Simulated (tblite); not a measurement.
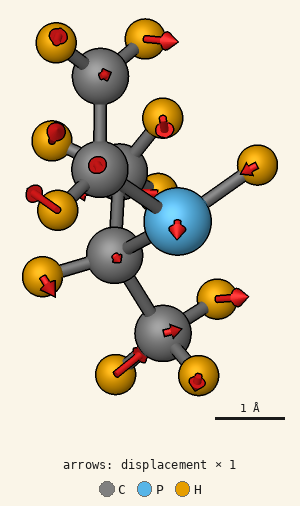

A relaxation of C₅H₁₁P. The starting structure is drawn; red arrows show the displacements, at their true length. The two geometries are superimposed by the best rigid fit.

The picture is a ball-and-stick view, seen from a free direction.

The calculation used GFN2-xTB geometry optimisation, gas phase (tblite 0.8.0). 

Q: Atoms of which element are displaced furthest, and by how much?

A: Hydrogen: up to 1.32 Å, against 0.41 Å for carbon.

Q: What did the optimiser do to the structure, and how much energy did it gain?

A: The atom that moves furthest after the best rigid fit is an H atom (1.32 Å). Largest moves by element: H 1.32 Å, C 0.41 Å, P 0.35 Å. Among the contacts that change: H–P 1.444 → 1.402 Å, C–H 1.130 → 1.089 Å, C–C 1.348 → 1.324 Å, C–P 1.836 → 1.814 Å. Among the angles between lasting bonds that change: C–P–H 112.7° → 95.8°, C–P–C 111.5° → 98.6°, C–C–P 115.5° → 125.3°. Groups turn about C–C by about 55°, C–C by about 30°. After 141 geometry steps the energy has fallen by 154.9 kJ/mol.
